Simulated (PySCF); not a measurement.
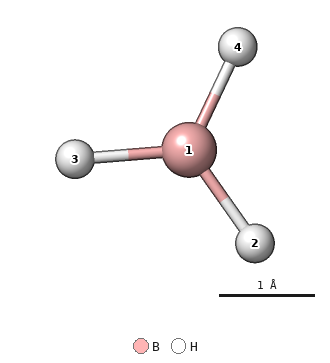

**Figure 1.** The structure (ball-and-stick view, seen on its broad side; atoms are numbered from 1 in the order of the input).

# BH$_{3}$: core-level calculation

- system: BH$_{3}$ (borane)
- method: delta-SCF UKS PBE0, pcX-2 on the ionised atom, pcseg-1 elsewhere, spin-free X2C (PySCF 2.14.0)

Figures and captions count atoms from 1; the log counts them from 0 in places.

## Input file
```
{"job": {"kind": "xps", "xc": "PBE0"}, "charge": 0, "multiplicity": 1}
B     -0.010100    -0.014102    -0.030207
H     -0.172430     1.181598    -0.025588
H     -0.962044    -0.754894    -0.048095
H      1.108448    -0.466634    -0.018097
```

The first line tells a small driver script what to run in PySCF; the rest is the geometry in Å.

Command:
```bash
OMP_NUM_THREADS=1 python <driver script> task.json out
```

## The program's output
```
ground state, core basis on atom 0 (B), 60 functions
  cycle   1  E = -26.56763542  |g| = 8.19e-02
  cycle   2  E = -26.56983761  |g| = 2.28e-02
  cycle   3  E = -26.56999977  |g| = 1.01e-02
  cycle   4  E = -26.57003344  |g| = 4.30e-04
  cycle   5  E = -26.57003350  |g| = 1.57e-05
  E(ground) = -26.57003587 Eh
hole in B 1s of atom 0
  cycle   1  E = -18.95028741  |g| = 1.13e+00
  cycle   2  E = -19.11500393  |g| = 6.56e-01
  cycle   3  E = -19.31686429  |g| = 1.23e-01
  cycle   4  E = -19.32512736  |g| = 6.29e-03
  cycle   5  E = -19.32516122  |g| = 1.55e-03
  cycle   6  E = -19.32516598  |g| = 4.42e-04
  E(ion) = -19.32516427 Eh   <S^2> = 0.7597   hole on atom = 1.000   binding energy = 197.143 eV
```

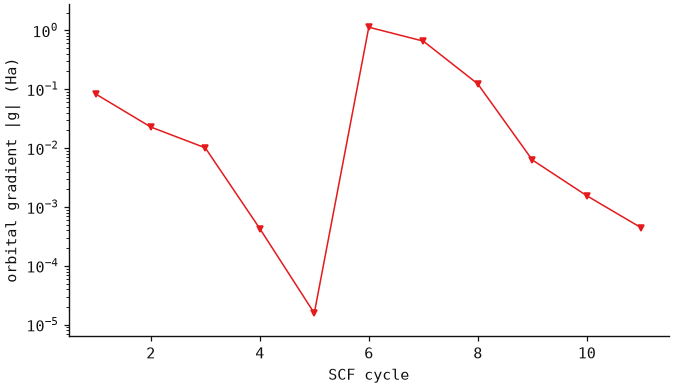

**Figure 2.** Convergence of the self-consistent field: orbital gradient |g| against the SCF cycle. All cycles printed in the log are drawn one after another.

## Key numbers

```csv
quantity,value
outcome,converged
hardware,"1 CPU thread, shared host"
wall time,0.53 s
peak memory,0.25 GiB
```

Hardware: one thread of Arm Neoverse V1. The machine was shared with other jobs.
